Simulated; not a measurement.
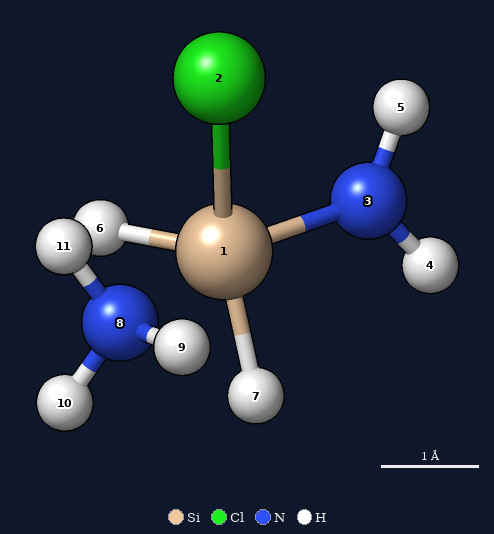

*The starting structure (ball-and-stick view, seen at a tilt; atoms are numbered from 1 in the order of the input).*

Bond lengths as drawn: Cl–Si 2.22 Å, H–N 1.02 to 1.04 Å, H–Si 1.51 to 1.54 Å and N–Si 1.72 Å.

# SiN2H7Cl: molecular dynamics (part 1 of 5)

- system: SiN2H7Cl
- method: RKS LDA/def2-SVP

It belongs to a series of runs on one base structure; here: dynamics from the highest image of the converged band. Figures and captions count atoms from 1; the log counts them from 0 in places.

**Input file**
```yaml
crystal:
  periodic: [false, false, false]
  atoms:
    - { symbol: Si, position_ang: [-0.083192, 0.24274, -0.021694] }
    - { symbol: Cl, position_ang: [0.511834, 0.537103, 2.09855] }
    - { symbol: "N", position_ang: [1.517812, -0.247745, -0.428406] }
    - { symbol: H, position_ang: [1.69776, -0.831214, -1.24821] }
    - { symbol: H, position_ang: [2.333596, -0.040831, 0.153314] }
    - { symbol: H, position_ang: [-0.511325, 1.652967, -0.338919] }
    - { symbol: H, position_ang: [-0.732309, -0.648688, -1.090846] }
    - { symbol: "N", position_ang: [-1.890621, -0.120847, 0.95039] }
    - { symbol: H, position_ang: [-1.904443, -1.077659, 1.338248] }
    - { symbol: H, position_ang: [-2.704539, 0.000747, 0.325332] }
    - { symbol: H, position_ang: [-1.913575, 0.533425, 1.752245] }
basis:
  gaussian: { orbitals: def2-SVP }
hamiltonian:
  xc: lda
md:
  timestep: 0.5
  n_steps: 200
  ensemble: nve
  temperature: 300.0
  initial_velocities: maxwell_boltzmann
  seed: 4697
```

Launched with:
```bash
dft run input.yaml --threads 2 --pin off --max-ram 3072MiB --backend cpu --events-out ev --progress --plain --runs-dir out
```

**Log**
```
Engine: dft, aarch64-unknown-linux-gnu
Functional definition: SPW92
  exchange = slater_x
  correlation = pw_c
1141 factors; their error is unknown
mean field evaluation 1: about -23376.4521 eV, gradient 8.0e1 eV
mean field evaluation 2: about -23328.9469 eV, gradient 1.5e2 eV
mean field evaluation 4: about -23388.9419 eV, gradient 1.6e1 eV
mean field evaluation 8: about -23389.4354 eV, gradient 2.8e-1 eV
mean field evaluation 16: about -23389.3654 eV, gradient 1.5e-4 eV
mean field -23389.36536646 eV, -859.5433233361 hartree, gradient 4.4e-5 eV, S^2 0.000000; 0 other end points of the search recorded, 0 dependent functions left out
the calculation of the forces begins
reference -23389.36540167 eV, -859.5433246303 hartree; 26, 26 occupied and 73, 73 virtual orbitals, 1141 factors
md step     0: t =     0.00 fs  T =   300.0 K  F+E_penalty+E_count = -23389.36536646 eV  E_kin = 0.349002 eV  conserved = -23389.01636446 eV  (27 SCF iters)
these checks for a lower state are left out or cut short: starts, cluster_reference, orbital_swaps, neighbouring_geometries, increment
1141 factors; their error is unknown
mean field -23389.35838190 eV, -859.5430666582 hartree, gradient 2.4e-5 eV, S^2 0.000000; 0 other end points of the search recorded, 0 dependent functions left out
the calculation of the forces begins
reference -23389.35841708 eV, -859.5430679513 hartree; 26, 26 occupied and 73, 73 virtual orbitals, 1141 factors
md step     1: t =     0.50 fs  T =   294.1 K  F+E_penalty+E_count = -23389.35838190 eV  E_kin = 0.342138 eV  conserved = -23389.01624436 eV  (29 SCF iters)
[... from here on the SCF iterations and repeated set-up lines of each step are left out, up to the last step ...]
md step     2: t =     1.00 fs  T =   278.0 K  F+E_penalty+E_count = -23389.33930771 eV  E_kin = 0.323377 eV  conserved = -23389.01593117 eV  (29 SCF iters)
md step     3: t =     1.50 fs  T =   255.7 K  F+E_penalty+E_count = -23389.31304416 eV  E_kin = 0.297493 eV  conserved = -23389.01555143 eV  (30 SCF iters)
md step     4: t =     2.00 fs  T =   232.4 K  F+E_penalty+E_count = -23389.28556084 eV  E_kin = 0.270323 eV  conserved = -23389.01523801 eV  (30 SCF iters)
md step     5: t =     2.50 fs  T =   212.1 K  F+E_penalty+E_count = -23389.26181288 eV  E_kin = 0.246730 eV  conserved = -23389.01508285 eV  (29 SCF iters)
md step     6: t =     3.00 fs  T =   197.0 K  F+E_penalty+E_count = -23389.24427885 eV  E_kin = 0.229166 eV  conserved = -23389.01511244 eV  (29 SCF iters)
md step     7: t =     3.50 fs  T =   186.7 K  F+E_penalty+E_count = -23389.23252269 eV  E_kin = 0.217234 eV  conserved = -23389.01528896 eV  (29 SCF iters)
md step     8: t =     4.00 fs  T =   179.0 K  F+E_penalty+E_count = -23389.22378392 eV  E_kin = 0.208255 eV  conserved = -23389.01552870 eV  (29 SCF iters)
md step     9: t =     4.50 fs  T =   170.7 K  F+E_penalty+E_count = -23389.21431126 eV  E_kin = 0.198584 eV  conserved = -23389.01572739 eV  (29 SCF iters)
md step    10: t =     5.00 fs  T =   159.2 K  F+E_penalty+E_count = -23389.20102367 eV  E_kin = 0.185235 eV  conserved = -23389.01578904 eV  (28 SCF iters)
md step    11: t =     5.50 fs  T =   143.9 K  F+E_penalty+E_count = -23389.18302067 eV  E_kin = 0.167361 eV  conserved = -23389.01565958 eV  (28 SCF iters)
md step    12: t =     6.00 fs  T =   126.4 K  F+E_penalty+E_count = -23389.16238792 eV  E_kin = 0.147024 eV  conserved = -23389.01536377 eV  (30 SCF iters)
md step    13: t =     6.50 fs  T =   110.7 K  F+E_penalty+E_count = -23389.14374845 eV  E_kin = 0.128728 eV  conserved = -23389.01502063 eV  (30 SCF iters)
md step    14: t =     7.00 fs  T =   101.1 K  F+E_penalty+E_count = -23389.13238828 eV  E_kin = 0.117586 eV  conserved = -23389.01480218 eV  (30 SCF iters)
md step    15: t =     7.50 fs  T =   100.4 K  F+E_penalty+E_count = -23389.13162822 eV  E_kin = 0.116790 eV  conserved = -23389.01483819 eV  (28 SCF iters)
md step    16: t =     8.00 fs  T =   108.1 K  F+E_penalty+E_count = -23389.14087895 eV  E_kin = 0.125751 eV  conserved = -23389.01512841 eV  (29 SCF iters)
md step    17: t =     8.50 fs  T =   120.5 K  F+E_penalty+E_count = -23389.15566347 eV  E_kin = 0.140127 eV  conserved = -23389.01553625 eV  (28 SCF iters)
md step    18: t =     9.00 fs  T =   132.2 K  F+E_penalty+E_count = -23389.16968468 eV  E_kin = 0.153812 eV  conserved = -23389.01587311 eV  (28 SCF iters)
md step    19: t =     9.50 fs  T =   139.0 K  F+E_penalty+E_count = -23389.17770953 eV  E_kin = 0.161708 eV  conserved = -23389.01600142 eV  (29 SCF iters)
md step    20: t =    10.00 fs  T =   139.1 K  F+E_penalty+E_count = -23389.17770175 eV  E_kin = 0.161807 eV  conserved = -23389.01589435 eV  (30 SCF iters)
md step    21: t =    10.50 fs  T =   133.8 K  F+E_penalty+E_count = -23389.17127774 eV  E_kin = 0.155648 eV  conserved = -23389.01562939 eV  (30 SCF iters)
md step    22: t =    11.00 fs  T =   126.5 K  F+E_penalty+E_count = -23389.16253925 eV  E_kin = 0.147200 eV  conserved = -23389.01533895 eV  (30 SCF iters)
md step    23: t =    11.50 fs  T =   121.1 K  F+E_penalty+E_count = -23389.15602676 eV  E_kin = 0.140879 eV  conserved = -23389.01514801 eV  (30 SCF iters)
md step    24: t =    12.00 fs  T =   120.0 K  F+E_penalty+E_count = -23389.15475666 eV  E_kin = 0.139630 eV  conserved = -23389.01512714 eV  (29 SCF iters)
md step    25: t =    12.50 fs  T =   123.6 K  F+E_penalty+E_count = -23389.15909284 eV  E_kin = 0.143818 eV  conserved = -23389.01527460 eV  (29 SCF iters)
md step    26: t =    13.00 fs  T =   130.0 K  F+E_penalty+E_count = -23389.16675033 eV  E_kin = 0.151223 eV  conserved = -23389.01552775 eV  (30 SCF iters)
md step    27: t =    13.50 fs  T =   135.8 K  F+E_penalty+E_count = -23389.17377647 eV  E_kin = 0.157987 eV  conserved = -23389.01578916 eV  (29 SCF iters)
md step    28: t =    14.00 fs  T =   137.7 K  F+E_penalty+E_count = -23389.17610014 eV  E_kin = 0.160144 eV  conserved = -23389.01595600 eV  (29 SCF iters)
md step    29: t =    14.50 fs  T =   133.4 K  F+E_penalty+E_count = -23389.17116675 eV  E_kin = 0.155217 eV  conserved = -23389.01595023 eV  (29 SCF iters)
md step    30: t =    15.00 fs  T =   123.3 K  F+E_penalty+E_count = -23389.15915164 eV  E_kin = 0.143400 eV  conserved = -23389.01575206 eV  (30 SCF iters)
md step    31: t =    15.50 fs  T =   109.9 K  F+E_penalty+E_count = -23389.14322226 eV  E_kin = 0.127796 eV  conserved = -23389.01542612 eV  (30 SCF iters)
md step    32: t =    16.00 fs  T =    97.5 K  F+E_penalty+E_count = -23389.12848746 eV  E_kin = 0.113378 eV  conserved = -23389.01510975 eV  (30 SCF iters)
md step    33: t =    16.50 fs  T =    90.2 K  F+E_penalty+E_count = -23389.11985526 eV  E_kin = 0.104904 eV  conserved = -23389.01495120 eV  (29 SCF iters)
md step    34: t =    17.00 fs  T =    90.1 K  F+E_penalty+E_count = -23389.11978492 eV  E_kin = 0.104766 eV  conserved = -23389.01501932 eV  (30 SCF iters)
md step    35: t =    17.50 fs  T =    96.2 K  F+E_penalty+E_count = -23389.12723367 eV  E_kin = 0.111970 eV  conserved = -23389.01526414 eV  (30 SCF iters)
md step    36: t =    18.00 fs  T =   105.6 K  F+E_penalty+E_count = -23389.13841702 eV  E_kin = 0.122867 eV  conserved = -23389.01555016 eV  (30 SCF iters)
md step    37: t =    18.50 fs  T =   114.4 K  F+E_penalty+E_count = -23389.14887235 eV  E_kin = 0.133133 eV  conserved = -23389.01573913 eV  (28 SCF iters)
md step    38: t =    19.00 fs  T =   120.2 K  F+E_penalty+E_count = -23389.15559593 eV  E_kin = 0.139836 eV  conserved = -23389.01575952 eV  (29 SCF iters)
md step    39: t =    19.50 fs  T =   122.5 K  F+E_penalty+E_count = -23389.15817828 eV  E_kin = 0.142548 eV  conserved = -23389.01563020 eV  (29 SCF iters)
md step    40: t =    20.00 fs  T =   123.0 K  F+E_penalty+E_count = -23389.15854903 eV  E_kin = 0.143112 eV  conserved = -23389.01543735 eV  (30 SCF iters)
md step    41: t =    20.50 fs  T =   124.1 K  F+E_penalty+E_count = -23389.15966529 eV  E_kin = 0.144381 eV  conserved = -23389.01528478 eV  (30 SCF iters)
md step    42: t =    21.00 fs  T =   127.8 K  F+E_penalty+E_count = -23389.16390236 eV  E_kin = 0.148657 eV  conserved = -23389.01524514 eV  (30 SCF iters)
md step    43: t =    21.50 fs  T =   134.6 K  F+E_penalty+E_count = -23389.17190426 eV  E_kin = 0.156570 eV  conserved = -23389.01533427 eV  (30 SCF iters)
md step    44: t =    22.00 fs  T =   143.4 K  F+E_penalty+E_count = -23389.18230383 eV  E_kin = 0.166789 eV  conserved = -23389.01551530 eV  (30 SCF iters)
md step    45: t =    22.50 fs  T =   151.8 K  F+E_penalty+E_count = -23389.19227740 eV  E_kin = 0.176557 eV  conserved = -23389.01572004 eV  (30 SCF iters)
md step    46: t =    23.00 fs  T =   157.1 K  F+E_penalty+E_count = -23389.19861382 eV  E_kin = 0.182740 eV  conserved = -23389.01587335 eV  (29 SCF iters)
md step    47: t =    23.50 fs  T =   157.3 K  F+E_penalty+E_count = -23389.19890669 eV  E_kin = 0.182992 eV  conserved = -23389.01591515 eV  (30 SCF iters)
md step    48: t =    24.00 fs  T =   151.9 K  F+E_penalty+E_count = -23389.19250537 eV  E_kin = 0.176686 eV  conserved = -23389.01581900 eV  (30 SCF iters)
md step    49: t =    24.50 fs  T =   142.1 K  F+E_penalty+E_count = -23389.18089912 eV  E_kin = 0.165287 eV  conserved = -23389.01561234 eV  (29 SCF iters)
md step    50: t =    25.00 fs  T =   130.6 K  F+E_penalty+E_count = -23389.16727407 eV  E_kin = 0.151900 eV  conserved = -23389.01537421 eV  (29 SCF iters)
md step    51: t =    25.50 fs  T =   120.4 K  F+E_penalty+E_count = -23389.15528834 eV  E_kin = 0.140086 eV  conserved = -23389.01520228 eV  (30 SCF iters)
md step    52: t =    26.00 fs  T =   113.8 K  F+E_penalty+E_count = -23389.14757958 eV  E_kin = 0.132420 eV  conserved = -23389.01515972 eV  (30 SCF iters)
md step    53: t =    26.50 fs  T =   111.4 K  F+E_penalty+E_count = -23389.14481357 eV  E_kin = 0.129576 eV  conserved = -23389.01523725 eV  (28 SCF iters)
md step    54: t =    27.00 fs  T =   112.1 K  F+E_penalty+E_count = -23389.14581837 eV  E_kin = 0.130453 eV  conserved = -23389.01536492 eV  (30 SCF iters)
md step    55: t =    27.50 fs  T =   114.5 K  F+E_penalty+E_count = -23389.14863279 eV  E_kin = 0.133171 eV  conserved = -23389.01546150 eV  (29 SCF iters)
md step    56: t =    28.00 fs  T =   117.1 K  F+E_penalty+E_count = -23389.15175256 eV  E_kin = 0.136274 eV  conserved = -23389.01547819 eV  (28 SCF iters)
md step    57: t =    28.50 fs  T =   119.9 K  F+E_penalty+E_count = -23389.15489300 eV  E_kin = 0.139477 eV  conserved = -23389.01541649 eV  (30 SCF iters)
md step    58: t =    29.00 fs  T =   123.5 K  F+E_penalty+E_count = -23389.15898777 eV  E_kin = 0.143671 eV  conserved = -23389.01531670 eV  (29 SCF iters)
md step    59: t =    29.50 fs  T =   129.2 K  F+E_penalty+E_count = -23389.16556957 eV  E_kin = 0.150334 eV  conserved = -23389.01523527 eV  (30 SCF iters)
md step    60: t =    30.00 fs  T =   138.1 K  F+E_penalty+E_count = -23389.17590018 eV  E_kin = 0.160683 eV  conserved = -23389.01521755 eV  (29 SCF iters)
md step    61: t =    30.50 fs  T =   150.4 K  F+E_penalty+E_count = -23389.19025958 eV  E_kin = 0.174978 eV  conserved = -23389.01528143 eV  (30 SCF iters)
md step    62: t =    31.00 fs  T =   165.2 K  F+E_penalty+E_count = -23389.20765609 eV  E_kin = 0.192241 eV  conserved = -23389.01541487 eV  (29 SCF iters)
md step    63: t =    31.50 fs  T =   180.9 K  F+E_penalty+E_count = -23389.22600674 eV  E_kin = 0.210423 eV  conserved = -23389.01558366 eV  (30 SCF iters)
md step    64: t =    32.00 fs  T =   195.1 K  F+E_penalty+E_count = -23389.24267732 eV  E_kin = 0.226937 eV  conserved = -23389.01574053 eV  (30 SCF iters)
md step    65: t =    32.50 fs  T =   205.8 K  F+E_penalty+E_count = -23389.25522393 eV  E_kin = 0.239386 eV  conserved = -23389.01583813 eV  (30 SCF iters)
md step    66: t =    33.00 fs  T =   211.7 K  F+E_penalty+E_count = -23389.26214424 eV  E_kin = 0.246303 eV  conserved = -23389.01584099 eV  (30 SCF iters)
md step    67: t =    33.50 fs  T =   212.9 K  F+E_penalty+E_count = -23389.26341056 eV  E_kin = 0.247665 eV  conserved = -23389.01574515 eV  (29 SCF iters)
md step    68: t =    34.00 fs  T =   210.5 K  F+E_penalty+E_count = -23389.26049955 eV  E_kin = 0.244908 eV  conserved = -23389.01559163 eV  (29 SCF iters)
md step    69: t =    34.50 fs  T =   206.5 K  F+E_penalty+E_count = -23389.25574238 eV  E_kin = 0.240286 eV  conserved = -23389.01545648 eV  (29 SCF iters)
md step    70: t =    35.00 fs  T =   202.7 K  F+E_penalty+E_count = -23389.25116873 eV  E_kin = 0.235758 eV  conserved = -23389.01541104 eV  (29 SCF iters)
md step    71: t =    35.50 fs  T =   199.4 K  F+E_penalty+E_count = -23389.24744634 eV  E_kin = 0.231972 eV  conserved = -23389.01547429 eV  (30 SCF iters)
md step    72: t =    36.00 fs  T =   196.0 K  F+E_penalty+E_count = -23389.24361498 eV  E_kin = 0.228019 eV  conserved = -23389.01559599 eV  (29 SCF iters)
md step    73: t =    36.50 fs  T =   191.0 K  F+E_penalty+E_count = -23389.23784455 eV  E_kin = 0.222154 eV  conserved = -23389.01569033 eV  (29 SCF iters)
md step    74: t =    37.00 fs  T =   183.1 K  F+E_penalty+E_count = -23389.22872840 eV  E_kin = 0.213037 eV  conserved = -23389.01569119 eV  (30 SCF iters)
md step    75: t =    37.50 fs  T =   172.5 K  F+E_penalty+E_count = -23389.21628973 eV  E_kin = 0.200701 eV  conserved = -23389.01558839 eV  (27 SCF iters)
md step    76: t =    38.00 fs  T =   160.5 K  F+E_penalty+E_count = -23389.20214765 eV  E_kin = 0.186721 eV  conserved = -23389.01542647 eV  (30 SCF iters)
md step    77: t =    38.50 fs  T =   149.2 K  F+E_penalty+E_count = -23389.18885307 eV  E_kin = 0.173581 eV  conserved = -23389.01527220 eV  (28 SCF iters)
md step    78: t =    39.00 fs  T =   140.7 K  F+E_penalty+E_count = -23389.17886081 eV  E_kin = 0.163683 eV  conserved = -23389.01517810 eV  (28 SCF iters)
md step    79: t =    39.50 fs  T =   136.3 K  F+E_penalty+E_count = -23389.17370301 eV  E_kin = 0.158541 eV  conserved = -23389.01516172 eV  (29 SCF iters)
md step    80: t =    40.00 fs  T =   136.2 K  F+E_penalty+E_count = -23389.17369030 eV  E_kin = 0.158481 eV  conserved = -23389.01520892 eV  (29 SCF iters)
md step    81: t =    40.50 fs  T =   139.9 K  F+E_penalty+E_count = -23389.17809025 eV  E_kin = 0.162794 eV  conserved = -23389.01529599 eV  (29 SCF iters)
md step    82: t =    41.00 fs  T =   146.2 K  F+E_penalty+E_count = -23389.18550471 eV  E_kin = 0.170105 eV  conserved = -23389.01539946 eV  (30 SCF iters)
md step    83: t =    41.50 fs  T =   153.7 K  F+E_penalty+E_count = -23389.19427275 eV  E_kin = 0.178779 eV  conserved = -23389.01549359 eV  (30 SCF iters)
md step    84: t =    42.00 fs  T =   161.0 K  F+E_penalty+E_count = -23389.20289985 eV  E_kin = 0.187350 eV  conserved = -23389.01554982 eV  (28 SCF iters)
md step    85: t =    42.50 fs  T =   167.6 K  F+E_penalty+E_count = -23389.21050862 eV  E_kin = 0.194961 eV  conserved = -23389.01554772 eV  (29 SCF iters)
md step    86: t =    43.00 fs  T =   173.3 K  F+E_penalty+E_count = -23389.21712777 eV  E_kin = 0.201631 eV  conserved = -23389.01549629 eV  (30 SCF iters)
md step    87: t =    43.50 fs  T =   178.9 K  F+E_penalty+E_count = -23389.22352199 eV  E_kin = 0.208080 eV  conserved = -23389.01544221 eV  (30 SCF iters)
md step    88: t =    44.00 fs  T =   184.8 K  F+E_penalty+E_count = -23389.23046898 eV  E_kin = 0.215022 eV  conserved = -23389.01544724 eV  (28 SCF iters)
md step    89: t =    44.50 fs  T =   191.1 K  F+E_penalty+E_count = -23389.23783841 eV  E_kin = 0.222295 eV  conserved = -23389.01554304 eV  (29 SCF iters)
md step    90: t =    45.00 fs  T =   196.4 K  F+E_penalty+E_count = -23389.24413757 eV  E_kin = 0.228438 eV  conserved = -23389.01569955 eV  (28 SCF iters)
md step    91: t =    45.50 fs  T =   198.7 K  F+E_penalty+E_count = -23389.24697646 eV  E_kin = 0.231138 eV  conserved = -23389.01583799 eV  (29 SCF iters)
md step    92: t =    46.00 fs  T =   196.3 K  F+E_penalty+E_count = -23389.24425095 eV  E_kin = 0.228369 eV  conserved = -23389.01588212 eV  (29 SCF iters)
md step    93: t =    46.50 fs  T =   188.7 K  F+E_penalty+E_count = -23389.23528746 eV  E_kin = 0.219479 eV  conserved = -23389.01580828 eV  (29 SCF iters)
md step    94: t =    47.00 fs  T =   176.7 K  F+E_penalty+E_count = -23389.22120197 eV  E_kin = 0.205543 eV  conserved = -23389.01565877 eV  (28 SCF iters)
md step    95: t =    47.50 fs  T =   162.3 K  F+E_penalty+E_count = -23389.20426708 eV  E_kin = 0.188756 eV  conserved = -23389.01551107 eV  (29 SCF iters)
md step    96: t =    48.00 fs  T =   147.3 K  F+E_penalty+E_count = -23389.18674536 eV  E_kin = 0.171319 eV  conserved = -23389.01542631 eV  (29 SCF iters)
md step    97: t =    48.50 fs  T =   132.9 K  F+E_penalty+E_count = -23389.16997327 eV  E_kin = 0.154564 eV  conserved = -23389.01540939 eV  (29 SCF iters)
md step    98: t =    49.00 fs  T =   119.3 K  F+E_penalty+E_count = -23389.15425497 eV  E_kin = 0.138836 eV  conserved = -23389.01541859 eV  (28 SCF iters)
md step    99: t =    49.50 fs  T =   106.6 K  F+E_penalty+E_count = -23389.13946123 eV  E_kin = 0.124054 eV  conserved = -23389.01540699 eV  (28 SCF iters)
md step   100: t =    50.00 fs  T =    94.9 K  F+E_penalty+E_count = -23389.12573580 eV  E_kin = 0.110377 eV  conserved = -23389.01535863 eV  (28 SCF iters)
md step   101: t =    50.50 fs  T =    84.7 K  F+E_penalty+E_count = -23389.11377293 eV  E_kin = 0.098484 eV  conserved = -23389.01528928 eV  (30 SCF iters)
md step   102: t =    51.00 fs  T =    76.9 K  F+E_penalty+E_count = -23389.10462470 eV  E_kin = 0.089403 eV  conserved = -23389.01522160 eV  (30 SCF iters)
md step   103: t =    51.50 fs  T =    72.4 K  F+E_penalty+E_count = -23389.09937888 eV  E_kin = 0.084214 eV  conserved = -23389.01516472 eV  (29 SCF iters)
md step   104: t =    52.00 fs  T =    72.1 K  F+E_penalty+E_count = -23389.09899013 eV  E_kin = 0.083870 eV  conserved = -23389.01512033 eV  (30 SCF iters)
md step   105: t =    52.50 fs  T =    76.6 K  F+E_penalty+E_count = -23389.10419595 eV  E_kin = 0.089093 eV  conserved = -23389.01510282 eV  (30 SCF iters)
md step   106: t =    53.00 fs  T =    86.1 K  F+E_penalty+E_count = -23389.11525675 eV  E_kin = 0.100113 eV  conserved = -23389.01514406 eV  (30 SCF iters)
md step   107: t =    53.50 fs  T =    99.9 K  F+E_penalty+E_count = -23389.13147291 eV  E_kin = 0.116204 eV  conserved = -23389.01526921 eV  (29 SCF iters)
md step   108: t =    54.00 fs  T =   116.4 K  F+E_penalty+E_count = -23389.15084021 eV  E_kin = 0.135377 eV  conserved = -23389.01546294 eV  (30 SCF iters)
md step   109: t =    54.50 fs  T =   133.0 K  F+E_penalty+E_count = -23389.17033130 eV  E_kin = 0.154672 eV  conserved = -23389.01565921 eV  (30 SCF iters)
md step   110: t =    55.00 fs  T =   147.1 K  F+E_penalty+E_count = -23389.18691354 eV  E_kin = 0.171138 eV  conserved = -23389.01577558 eV  (29 SCF iters)
md step   111: t =    55.50 fs  T =   157.3 K  F+E_penalty+E_count = -23389.19879395 eV  E_kin = 0.183027 eV  conserved = -23389.01576742 eV  (30 SCF iters)
md step   112: t =    56.00 fs  T =   163.7 K  F+E_penalty+E_count = -23389.20608792 eV  E_kin = 0.190428 eV  conserved = -23389.01566016 eV  (30 SCF iters)
```

Cost: the LDA/def2-SVP dynamics run behind this (11 atoms in its input) needed 3.6 min of wall time on 2 threads of Arm Neoverse V1, with a peak memory of 0.13 GiB. The host was shared, so the time is rough. The program was a development build.
